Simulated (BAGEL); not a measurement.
# HF/3-21G (density fitting with cc-pvqz-jkfit) run of C2H7NSi (SMILES C=C[SiH2]N)

Aim: the vertical ionisation energy of C2H7NSi at HF/3-21G (density fitting with cc-pvqz-jkfit), from 2 runs. 

The calculation is run with BAGEL 1.2.2.

1 further run of the same task is left out (set aside as unsound or not needed).

## (1) The molecule

C2H7NSi: 11 atoms, total charge 0, spin state singlet. SMILES: `C=C[SiH2]N`. The shape is that of a PBE0-D4/def2-TZVP optimisation. This is one conformer, not always the lowest.

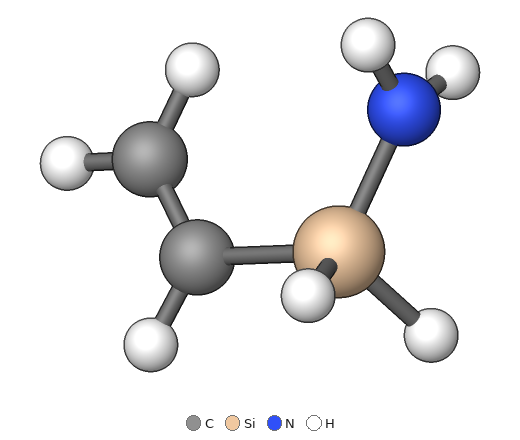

Viewed from a chosen angle; carbon grey, silicon light orange, nitrogen blue, hydrogen white.

## (2) A single-point energy at HF/3-21G (density fitting with cc-pvqz-jkfit)

Input file job.json:

```json
{ "bagel": [

{
  "title": "molecule",
  "basis": "3-21g",
  "df_basis": "cc-pvqz-jkfit",
  "angstrom": true,
  "geometry": [
    { "atom": "C", "xyz": [   -0.676100,    1.337000,   -0.945000 ] },
    { "atom": "C", "xyz": [    0.089300,    1.208600,    0.135100 ] },
    { "atom": "Si", "xyz": [    0.596500,   -0.444500,    0.832600 ] },
    { "atom": "N", "xyz": [    0.002900,   -1.803700,   -0.028600 ] },
    { "atom": "H", "xyz": [   -0.967100,    2.304600,   -1.344700 ] },
    { "atom": "H", "xyz": [   -1.046800,    0.465600,   -1.479100 ] },
    { "atom": "H", "xyz": [    0.433000,    2.116700,    0.631600 ] },
    { "atom": "H", "xyz": [    0.099500,   -0.536600,    2.232600 ] },
    { "atom": "H", "xyz": [    2.083200,   -0.516700,    0.836000 ] },
    { "atom": "H", "xyz": [    0.404900,   -2.086000,   -0.906300 ] },
    { "atom": "H", "xyz": [   -0.953800,   -2.102100,    0.056300 ] }
  ]
},
{ "title": "hf" },
{ "title": "print", "file": "orbitals.molden", "orbitals": true }

]}
```

Launch:

```bash
$ BAGEL_NUM_THREADS=1 BAGEL job.json > job.out
```

Log:

```text
* using 1 threads per process

  ===============================================================
  ===============================================================

  *** Geometry ***

  { "atom" : "C", "xyz" : [     -1.277644,      2.526564,     -1.785791 ] },
  { "atom" : "C", "xyz" : [      0.168753,      2.283923,      0.255302 ] },
  { "atom" : "Si", "xyz" : [      1.127222,     -0.839983,      1.573386 ] },
  { "atom" : "N", "xyz" : [      0.005480,     -3.408499,     -0.054046 ] },
  { "atom" : "H", "xyz" : [     -1.827554,      4.355063,     -2.541115 ] },
  { "atom" : "H", "xyz" : [     -1.978165,      0.879856,     -2.795094 ] },
  { "atom" : "H", "xyz" : [      0.818251,      3.999983,      1.193551 ] },
  { "atom" : "H", "xyz" : [      0.188028,     -1.014027,      4.219003 ] },
  { "atom" : "H", "xyz" : [      3.936677,     -0.976421,      1.579811 ] },
  { "atom" : "H", "xyz" : [      0.765150,     -3.941969,     -1.712659 ] },
  { "atom" : "H", "xyz" : [     -1.802421,     -3.972393,      0.106392 ] },

  Number of auxiliary basis functions:      823

  Since a DF basis is specified, we compute 2- and 3-index integrals:
    o Being stored without compression. Storage requirement is 0.019 GB

  Number of basis functions:       54
  Number of electrons      :       40

    * METHOD: MOLECULE                             0.46

  *** RHF ***

  === Nuclear Repulsion ===
   159.2932278697

      * DIIS with orbital gradients will be used.

  === RHF iteration (3-21g) ===
      0       -420.80414633          0.02262256           0.05
      1       -420.89765679          0.00987328           0.05
      2       -420.91836263          0.00171227           0.05
      3       -420.91915574          0.00033216           0.05
      4       -420.91918828          0.00005742           0.06
      5       -420.91919037          0.00002381           0.07
      6       -420.91919057          0.00000997           0.06
      7       -420.91919064          0.00000228           0.05
      8       -420.91919064          0.00000059           0.05
      9       -420.91919064          0.00000025           0.05
     10       -420.91919064          0.00000007           0.05
     11       -420.91919064          0.00000003           0.05
     12       -420.91919064          0.00000001           0.05
    * SCF iteration converged.

    * Permanent dipole moment:
           (    0.391912,    -0.041944,     0.553626) a.u.

    * METHOD: HF                                   0.81

    * METHOD: PRINT                                0.00

  ===============================================================
```

Wall time 1.6 s (1 thread of Intel Xeon 6975P-C (Granite Rapids), shared host); peak memory 0.12 GiB.

## (3) The doublet cation, same level

Input file job.json:

```json
{ "bagel": [

{
  "title": "molecule",
  "basis": "3-21g",
  "df_basis": "cc-pvqz-jkfit",
  "angstrom": true,
  "geometry": [
    { "atom": "C", "xyz": [      -0.676100,       1.337000,      -0.945000 ] },
    { "atom": "C", "xyz": [       0.089300,       1.208600,       0.135100 ] },
    { "atom": "Si", "xyz": [       0.596500,      -0.444500,       0.832600 ] },
    { "atom": "N", "xyz": [       0.002900,      -1.803700,      -0.028600 ] },
    { "atom": "H", "xyz": [      -0.967100,       2.304600,      -1.344700 ] },
    { "atom": "H", "xyz": [      -1.046800,       0.465600,      -1.479100 ] },
    { "atom": "H", "xyz": [       0.433000,       2.116700,       0.631600 ] },
    { "atom": "H", "xyz": [       0.099500,      -0.536600,       2.232600 ] },
    { "atom": "H", "xyz": [       2.083200,      -0.516700,       0.836000 ] },
    { "atom": "H", "xyz": [       0.404900,      -2.086000,      -0.906300 ] },
    { "atom": "H", "xyz": [      -0.953800,      -2.102100,       0.056300 ] }
  ]
},

{
  "title": "uhf",
  "charge": 1,
  "nopen": 1
},

{
  "title": "print",
  "file": "orbitals.molden",
  "orbitals": true
}

]}
```

Launch:

```bash
$ BAGEL_NUM_THREADS=1 BAGEL job.json > job.out
```

Log:

```text
* using 1 threads per process

  ===============================================================
  ===============================================================

  *** Geometry ***

  { "atom" : "C", "xyz" : [     -1.277644,      2.526564,     -1.785791 ] },
  { "atom" : "C", "xyz" : [      0.168753,      2.283923,      0.255302 ] },
  { "atom" : "Si", "xyz" : [      1.127222,     -0.839983,      1.573386 ] },
  { "atom" : "N", "xyz" : [      0.005480,     -3.408499,     -0.054046 ] },
  { "atom" : "H", "xyz" : [     -1.827554,      4.355063,     -2.541115 ] },
  { "atom" : "H", "xyz" : [     -1.978165,      0.879856,     -2.795094 ] },
  { "atom" : "H", "xyz" : [      0.818251,      3.999983,      1.193551 ] },
  { "atom" : "H", "xyz" : [      0.188028,     -1.014027,      4.219003 ] },
  { "atom" : "H", "xyz" : [      3.936677,     -0.976421,      1.579811 ] },
  { "atom" : "H", "xyz" : [      0.765150,     -3.941969,     -1.712659 ] },
  { "atom" : "H", "xyz" : [     -1.802421,     -3.972393,      0.106392 ] },

  Number of auxiliary basis functions:      823

  Since a DF basis is specified, we compute 2- and 3-index integrals:
    o Being stored without compression. Storage requirement is 0.019 GB

  Number of basis functions:       54
  Number of electrons      :       40

    * METHOD: MOLECULE                             0.57

  *** Open-shell HF ***

  === Nuclear Repulsion ===
   159.2932278697

      * DIIS with orbital gradients will be used.

  === UHF iteration (3-21g) ===
      0       -420.45293831          0.03674593           0.11
      1       -420.54045278          0.02498075           0.13
      2       -420.56698764          0.01591590           0.12
      3       -420.58857030          0.00495729           0.12
      4       -420.59878955          0.00411838           0.12
      5       -420.60881953          0.00265059           0.10
      6       -420.61429857          0.00152501           0.10
      7       -420.61452262          0.00069469           0.10
      8       -420.61480850          0.00021459           0.10
      9       -420.61485881          0.00020894           0.10
     10       -420.61489135          0.00005515           0.11
     11       -420.61490433          0.00002353           0.11
     12       -420.61491269          0.00000961           0.11
     13       -420.61491826          0.00000645           0.11
     14       -420.61492222          0.00000620           0.11
     15       -420.61492455          0.00000600           0.10
     16       -420.61492918          0.00000579           0.10
     17       -420.61495301          0.00000484           0.11
     18       -420.61496458          0.00000466           0.11
     19       -420.61498431          0.00000439           0.11
     20       -420.61501129          0.00000665           0.11
     21       -420.61499277          0.00000758           0.11
     22       -420.61502955          0.00000153           0.12
     23       -420.61502931          0.00001056           0.11
     24       -420.61502878          0.00000808           0.11
     25       -420.61503035          0.00000441           0.11
     26       -420.61503074          0.00000527           0.11
     27       -420.61503208          0.00000064           0.11
     28       -420.61503211          0.00000009           0.11
     29       -420.61503211          0.00000011           0.11
     30       -420.61503211          0.00000004           0.11
     31       -420.61503211          0.00000002           0.11
     32       -420.61503211          0.00000002           0.11
     33       -420.61503211          0.00000002           0.11
     34       -420.61503211          0.00000001           0.11
     35       -420.61503211          0.00000001           0.11
     36       -420.61503211          0.00000001           0.11
    * SCF iteration converged.

    * S^2 (UHF) is 0.8212

    * Permanent dipole moment:
           (    0.472884,     1.990543,     0.698877) a.u.

    * METHOD: UHF                                  4.20

    * METHOD: PRINT                                0.00

  ===============================================================
```

Run time: 5.1 s. Hardware: 1 thread of Intel Xeon 6975P-C (Granite Rapids), shared host; peak memory 0.12 GiB.

## (4) Results

At HF/3-21G (density fitting with cc-pvqz-jkfit):

| quantity | value |
| --- | --- |
| singlet C2H7NSi: total energy | -420.91919 Eh |
| singlet C2H7NSi: dipole moment | 1.73 D |
| singlet C2H7NSi: HOMO energy | -10.14 eV |
| singlet C2H7NSi: LUMO energy | 4.31 eV |
| singlet C2H7NSi: HOMO–LUMO gap | 14.45 eV |
| doublet cation: total energy | -420.61503 Eh |
| doublet cation: ⟨S²⟩ | 0.821 |
| vertical ionisation energy (to the doublet cation) | 8.277 eV |

**Reading.** The vertical ionisation energy comes to 8.28 eV (191 kcal/mol). The negative HOMO energy of the first species, 10.14 eV, lies 1.86 eV above that difference.
